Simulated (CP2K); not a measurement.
# The F K edge of fluoroethylene carbonate in the gas phase

Fluoroethylene carbonate (C₃H₃FO₃) as a free molecule: its F 1s excitations, computed by linear-response time-dependent DFT in CP2K (PBE with 45 % exact exchange, aug-cc-pVDZ basis) at a relaxed geometry; the core level is corrected by the GW2X method. Each line is drawn as a Gaussian of 0.6 eV full width. The dashed line marks the ionisation threshold.

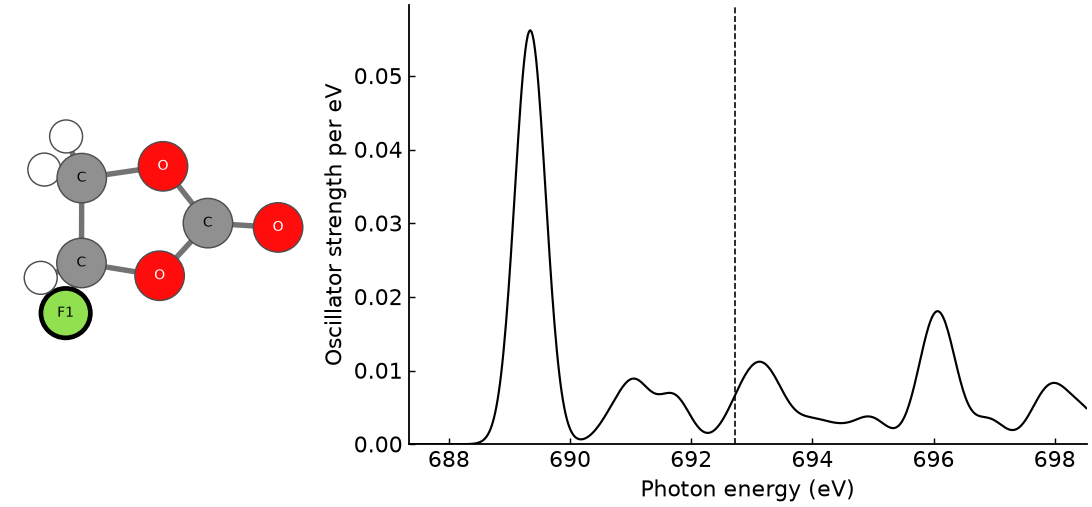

The first maximum lies at 689.3 eV, 3.4 eV below the threshold at 692.7 eV. Vibrations and relativity are left out; lines and thresholds can be off by up to about 3 eV. Above the threshold the continuum is cut into single lines by the finite basis, so their positions mean little.

Cost of the run (CP2K, core-level spectrum, PBEh(45%), all-electron, C3H3FO3, 10 atoms, basis aug-cc-pVDZ): 21 s of wall time on 2 threads of Arm Neoverse V2, shared host.
